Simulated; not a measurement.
# Pair distribution of 89SiO₂–11B₂O₃ (mol %) glass

An 89SiO₂–11B₂O₃ (mol %) glass at 2.15 g/cm³. The cell comes from a melt at 4000 K, run with Guillot and Sator's pair potential (2007) with the boron terms of Wang and co-workers (2018) and cooled to 300 K at 100 K/ps, and the energy was minimised. g(r) compares the number of pairs at each distance with that of a uniform spread of atoms, here smoothed by 0.05 Å. Other pairs aren't drawn.

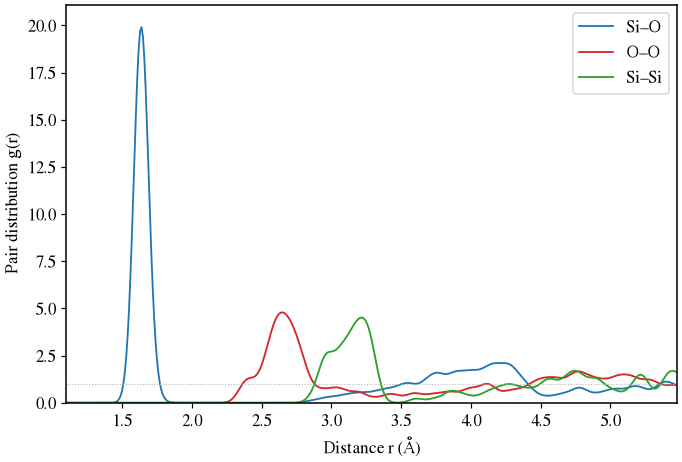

The Si–O bonds average 1.64 Å, with a spread of 0.02 Å, and no Si–O pair lies between 1.74 and 2.84 Å, so neighbours can be counted without a choice of cutoff: every Si atom has four. Beyond 5.5 Å, half the width of the box, the cell's own copies would show.

Values given without a source come from calculations.

Cost of the run (SCF, PBE, Si25B6O59, 90 atoms, k-mesh 1×1×1, cutoff 420 eV): 5.2 s of wall time on 4 threads of Intel Xeon 6975P-C (Granite Rapids), shared host.
